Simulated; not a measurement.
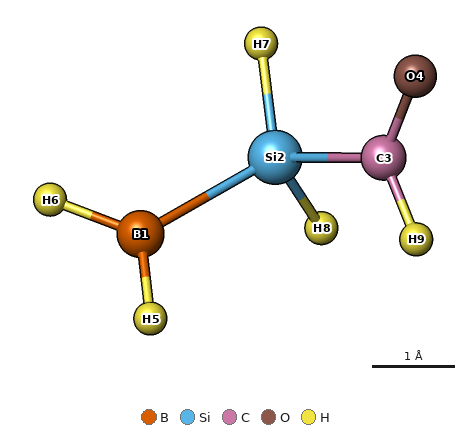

Fig. 1: The input geometry of the first run (ball-and-stick view, seen at a tilt; atoms are numbered from 1 in the order of the input). Bond lengths as drawn: B–H 1.19 to 1.20 Å, B–Si 2.01 Å, C–H 1.12 Å, C–O 1.20 Å, C–Si 1.93 Å and H–Si 1.48 to 1.49 Å.

## What a change does: single-point calculation on CH5BOSi

System: CH5BOSi, SMILES B[SiH2]C=O.
Method of the first run: RKS wB97M-V/def2-SVP.

The geometry comes from this level: PBE0-D4/def2-TZVP. Text and figures count atoms from 1; the logs count them from 0 in places.

## Input file, the first run
```yaml
crystal:
  periodic: [false, false, false]
  atoms:
    - {symbol: B, position_ang: [-0.950116, 0.849962, -1.073142]}
    - {symbol: Si, position_ang: [0.610784, -0.206031, -0.386539]}
    - {symbol: C, position_ang: [0.330634, -0.553651, 1.494472]}
    - {symbol: O, position_ang: [1.022800, -0.098396, 2.365799]}
    - {symbol: H, position_ang: [-2.057631, 0.518183, -0.766995]}
    - {symbol: H, position_ang: [-0.828791, 1.799433, -1.786879]}
    - {symbol: H, position_ang: [1.958063, 0.387565, -0.570734]}
    - {symbol: H, position_ang: [0.541989, -1.540923, -1.055879]}
    - {symbol: H, position_ang: [-0.539232, -1.202441, 1.762897]}
basis:
  gaussian: {orbitals: def2-SVP}
hamiltonian: {xc: {name: wB97M-V}}
output: {orbitals: {seedname: orbitals}}
```

Hardware: 4 CPU threads, shared host.

## Output (the first run)
```
Functional definition: wB97M-V
  parameter omega = 0.3/bohr
  parameter cx = 0.15
  parameter cx01 = 1.007
  parameter cx10 = 0.259
  parameter css00 = 0.443
  parameter css04 = -1.437
  parameter css10 = -4.535
  parameter css20 = -3.390
  parameter css43 = 4.278
  parameter cos00 = 1.000
  parameter cos10 = 1.358
  parameter cos20 = 2.924
  parameter cos21 = -8.812
  parameter cos60 = -1.390
  parameter cos61 = 9.142
  parameter b = 6.0
  parameter c = 0.01
  gx(w, u) = 1 - cx + cx01*u + cx10*w
  gss(w, u) = css00 + css04*u^4 + css10*w + css20*w^2 + css43*w^4*u^3
  gos(w, u) = cos00 + cos10*w + (cos20 + cos21*u)*w^2 + (cos60 + cos61*u)*w^6
  exchange = spin_sum(e_x_unif_sr(omega)*gx(b97_w, b97_u_x)) + cx*exact_x_sr(omega) + exact_x_lr(omega)
  correlation = spin_sum(e_c_pw_mod_same_spin*gss(b97_w, b97_u_same))
      + integral(e_c_pw_mod_opposite_spin*gos(b97_w_opposite, b97_u_opposite)) + vv10(b, c)
941 factors; their error is unknown
270 factors; integrals over basis functions are off by at most 1.0e-5 eV
mean field evaluation 1: about -11706.7070 eV, gradient 3.6e1 eV
mean field evaluation 2: about -11704.9166 eV, gradient 5.1e1 eV
mean field evaluation 4: about -11709.4142 eV, gradient 1.6e0 eV
mean field evaluation 8: about -11709.4276 eV, gradient 1.1e-1 eV
mean field evaluation 16: about -11709.4332 eV, gradient 1.1e-4 eV
mean field -11709.43316700 eV, -430.3137319484 hartree, gradient 4.7e-5 eV, S^2 0.000000; 0 other end points of the search recorded, 0 dependent functions left out
reference -11709.43320786 eV, -430.3137334501 hartree; 19, 19 occupied and 66, 66 virtual orbitals, 941 factors
Total energy: -11709.43320786 eV, -430.3137334501 hartree
```

For the second run the input was changed thus:
```diff
-  gaussian: {orbitals: def2-SVP}
+  gaussian: {orbitals: "def2-QZVPP.json"}
```

Predict how the results change.

The total energy of the second run is 181.6 kcal/mol lower, which measures the change of settings and not a stability. The HOMO goes from −9.12 to −9.31 eV. The LUMO goes from −0.71 to −0.91 eV. The basis functions go from 85 to 391.

## Output (the second run)
```
Functional definition: wB97M-V
  parameter omega = 0.3/bohr
  parameter cx = 0.15
  parameter cx01 = 1.007
  parameter cx10 = 0.259
  parameter css00 = 0.443
  parameter css04 = -1.437
  parameter css10 = -4.535
  parameter css20 = -3.390
  parameter css43 = 4.278
  parameter cos00 = 1.000
  parameter cos10 = 1.358
  parameter cos20 = 2.924
  parameter cos21 = -8.812
  parameter cos60 = -1.390
  parameter cos61 = 9.142
  parameter b = 6.0
  parameter c = 0.01
  gx(w, u) = 1 - cx + cx01*u + cx10*w
  gss(w, u) = css00 + css04*u^4 + css10*w + css20*w^2 + css43*w^4*u^3
  gos(w, u) = cos00 + cos10*w + (cos20 + cos21*u)*w^2 + (cos60 + cos61*u)*w^6
  exchange = spin_sum(e_x_unif_sr(omega)*gx(b97_w, b97_u_x)) + cx*exact_x_sr(omega) + exact_x_lr(omega)
  correlation = spin_sum(e_c_pw_mod_same_spin*gss(b97_w, b97_u_same))
      + integral(e_c_pw_mod_opposite_spin*gos(b97_w_opposite, b97_u_opposite)) + vv10(b, c)
1221 factors; their error is unknown
336 factors; integrals over basis functions are off by at most 1.1e-5 eV
mean field evaluation 1: about -11714.0865 eV, gradient 4.1e1 eV
mean field evaluation 2: about -11712.4205 eV, gradient 5.5e1 eV
mean field evaluation 4: about -11717.2880 eV, gradient 2.2e0 eV
mean field evaluation 8: about -11717.3064 eV, gradient 3.9e-2 eV
mean field evaluation 16: about -11717.3063 eV, gradient 6.8e-5 eV
mean field -11717.30629452 eV, -430.6030640481 hartree, gradient 6.8e-5 eV, S^2 0.000000; 0 other end points of the search recorded, 0 dependent functions left out
reference -11717.30636425 eV, -430.6030666107 hartree; 19, 19 occupied and 372, 372 virtual orbitals, 1221 factors
Total energy: -11717.30636425 eV, -430.6030666107 hartree
```

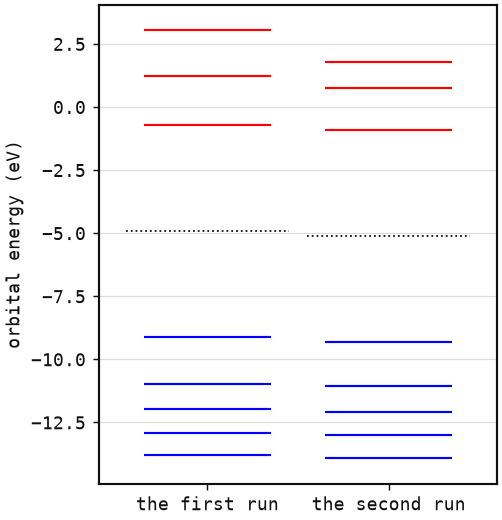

Fig. 2: The five highest filled and three lowest empty orbital energies of the two runs; the dotted lines part filled from empty levels. The HOMO–LUMO gap is 8.41 eV in the first run and 8.41 eV in the second run.

## The two runs side by side

| quantity | the first run | the second run |
| --- | --- | --- |
| outcome | converged | converged |
| total energy (hartree) | −430.313733 | −430.603067 |
| HOMO (eV) | −9.12 | −9.31 |
| LUMO (eV) | −0.71 | −0.91 |
| basis functions | 85 | 391 |
| wall time (shared host) | 3.9 s | 17 s |
